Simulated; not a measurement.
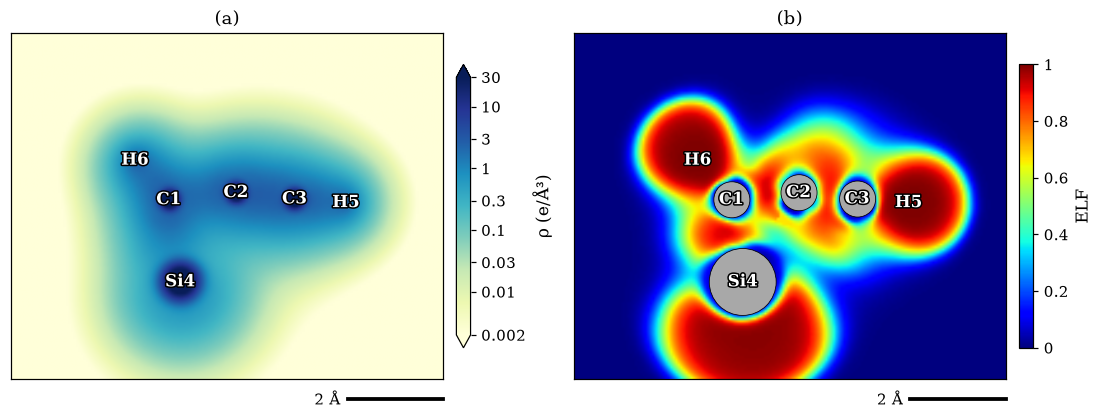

Figure. C$_{3}$H$_{2}$Si. (a) total electron density; (b) electron localisation function on the molecular plane. Grey discs cover the atomic cores in the ELF map.

Geometry: PBE0-D3(BJ)/def2-SVP.

Method: isolated molecule in a Gaussian basis; Kohn-Sham density functional theory, functional PBE0.

```xyz
6

C    -0.0183    0.9232   -0.8523
C     0.2874   -0.1901   -0.0380
C     0.6108   -1.2768    0.4456
Si    0.4110   -0.0300   -2.2361
H     0.8852   -2.2097    0.9013
H    -0.3691    1.8862   -0.4826
```

Q: Interpret the plot.

A: The plane passes through C, Si and H nuclei.
C–C (1.23 Å): ρ is about 2.7 e/Å³ halfway; the ELF peaks at about 0.85 between the atoms (a multiple bond).
C–Si (1.73 Å): ρ is about 1.1 e/Å³ halfway; the ELF peaks at about 0.90 between the atoms; localised, covalent bonding.
C–H (1.07 Å): ρ at the midpoint is about 2.1 e/Å³; the ELF climbs to about 1 towards the hydrogen, as it does in any bond to H; a covalent bond by its length.
C–C (1.41 Å): ρ at the midpoint is about 1.9 e/Å³; the ELF peaks at about 0.90 between the atoms, as expected for a covalent bond.
The ELF also peaks beside Si4, away from the bonds: lone-pair regions.

Time and hardware: the run behind this (6 atoms in its input) took 7.5 s on 2 threads of Intel Xeon at 2.5 GHz (Skylake/Cascade Lake). The command was `dft run input.yaml --threads 2 --pin off --max-ram 4350MiB --events-out events.jsonl --progress --plain --runs-dir runs`. The host was shared with other jobs. The program was a development build.
